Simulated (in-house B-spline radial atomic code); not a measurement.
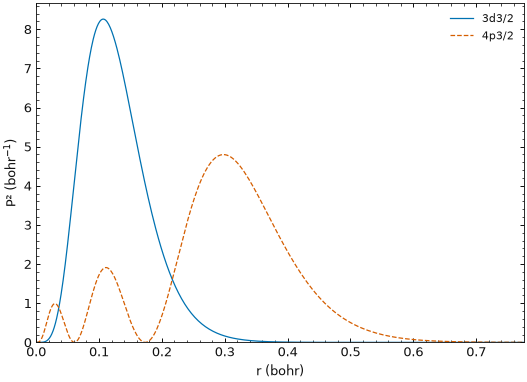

System: Pu⁵⁹⁺ (Z = 94, 35 electrons), configuration [Ar] 3d9 4s2 4p5 7f1 (open shells shared over both j by 2j + 1). Theory: Dirac-Hartree-Fock, average of configuration, Fermi nucleus, basis-set limit (computed with an in-house B-spline radial code).

```
Z = 94
electrons = 35.0
configuration = [Ar] 3d9 4s2 4p5 7f1
hamiltonian = dirac
method = hf
spin_polarised = False
nucleus = fermi
rms_radius = 5.8948
mass_number = 244
atomic_mass = 244.064204401
speed_of_light = 137.035999084
```

The plot shows the radial probability densities P² (large components) of 3d3/2 and 4p3/2.

What does the plot show?

Answer. 3d3/2: outer maximum at 0.106 bohr, ⟨r⟩ = 0.127 bohr, 0 nodes, eigenvalue −7462 eV; 4p3/2: outer maximum at 0.298 bohr, ⟨r⟩ = 0.298 bohr, 2 nodes, eigenvalue −3987 eV.

The calculation behind this took 0.64 s on one thread (processor not recorded).
